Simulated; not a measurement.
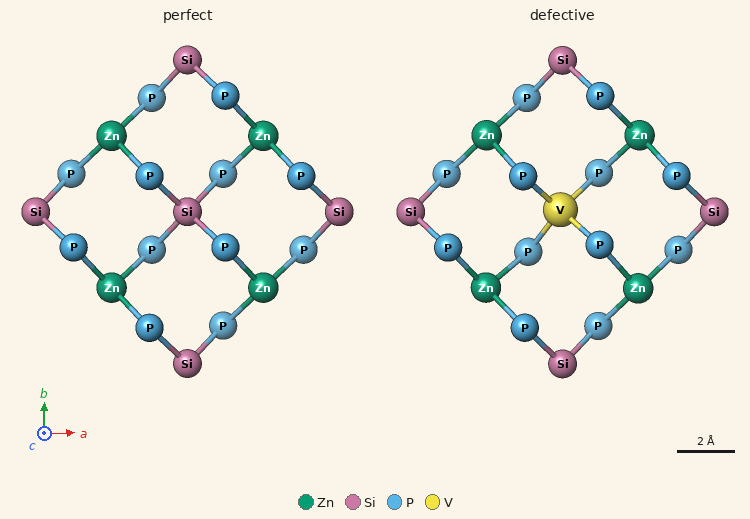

Left: perfect ZnSiP2. Right: the same region with one point defect, after relaxing the atoms in a supercell of 64 sites. Style: ball-and-stick. Shown: the atoms within 5.4 Å of one point, in a slice 4.2 Å thick across the line of sight, along the c axis.

These are results of DFT, PBEsol, PAW, plane waves, not measurements. Set-up: plane-wave cutoff 420 eV; k-point mesh 1 × 1 × 1; mesh shifted by (0.25, 0.25, 0.25); collinear spin. Fermi-Dirac smearing of 0.01 eV. A uniform background neutralises the charged cell. The axes drawn are those of the host's conventional cell.

Q: Which defect is it?

A: A silicon atom is replaced by vanadium.

The charge state of the cell is +1.

Q: What does the relaxation do around it?

A: In the host the Si atom has 4 P at 2.25 Å; the V atom ends with 4 P at 2.25 to 2.27 Å. Of the host's atoms, a phosphorus atom moves furthest from its site, by 0.12 Å. The V atom itself moves 0.11 Å from where it was put. The cell ends without a net magnetic moment.

Limits of the set-up: the cell is charged, on a uniform background, and energies carry no finite-size correction.

Cost: the PBEsol relaxation behind this (64 atoms in its input) took 9.6 s of wall time on one NVIDIA GB200 GPU, with 8 threads of Arm Neoverse V2. The command was `dft run in.yaml --threads 8 --pin off --max-ram 118750MiB --runs-dir r --events-out ev --progress --plain --backend cuda --devices 0, --max-vram 170GiB`. The machine was shared, so the time is rough. The program was a development build.
